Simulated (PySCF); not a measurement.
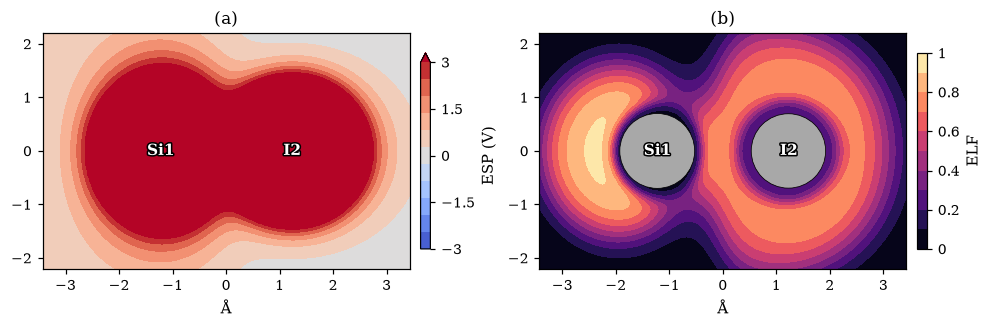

*SiI (doublet). (a) molecular electrostatic potential; (b) electron localisation function on a plane that holds the molecular axis. Grey discs cover the atomic cores in the ELF map.*

Core potentials replace the inner electrons of I.

All numbers below come from PBE0/def2-TZVPP, non-relativistic Hamiltonian with scalar-relativistic core potentials where named, at a bond length of 2.451 Å in PySCF 2.14.0.

### What do the fields say about this system?

The plane passes through Si and I nuclei.
Si–I (2.45 Å): the ELF peaks at about 0.80 between the atoms (localised, covalent bonding).
The ELF also peaks beside I2 and Si1, away from the bonds: non-bonding electrons, paired or unpaired.
The potential has no marked negative region in this plane.
